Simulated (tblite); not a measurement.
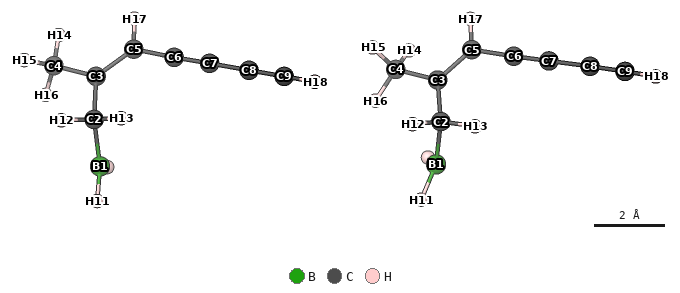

Two geometries of C$_{8}$H$_{9}$B, drawn at one scale. One is the start of a relaxation, the other its converged end. Style: ball-and-stick. Shown at a tilt.

All numbers below come from tblite, GFN2-xTB geometry optimisation, gas phase. 

**Which one is relaxed?**

The left one is the relaxed one. After 100 geometry steps the energy has fallen by 16.4 kcal/mol. The largest move after the best rigid fit is that of an H atom, 0.64 Å. Largest moves by element: H 0.64 Å, B 0.21 Å, C 0.21 Å. Near-neighbour distances that change, for instance: C–C 1.432 → 1.355 Å, C–C 1.438 → 1.401 Å, C–H 1.119 → 1.087 Å, B–H 1.199 → 1.169 Å. Among the angles between lasting bonds that change: B–C–C 105.4° → 116.0°, C–C–C 122.5° → 116.0°, C–C–C 115.6° → 121.5°. Groups turn about C–C by about 30°.

Time and hardware: the GFN2-xTB geometry optimisation behind this (18 atoms in its input) took 1.1 s on one thread of Arm Neoverse N1, with a peak memory of 0.18 GiB. The host was shared with other jobs.
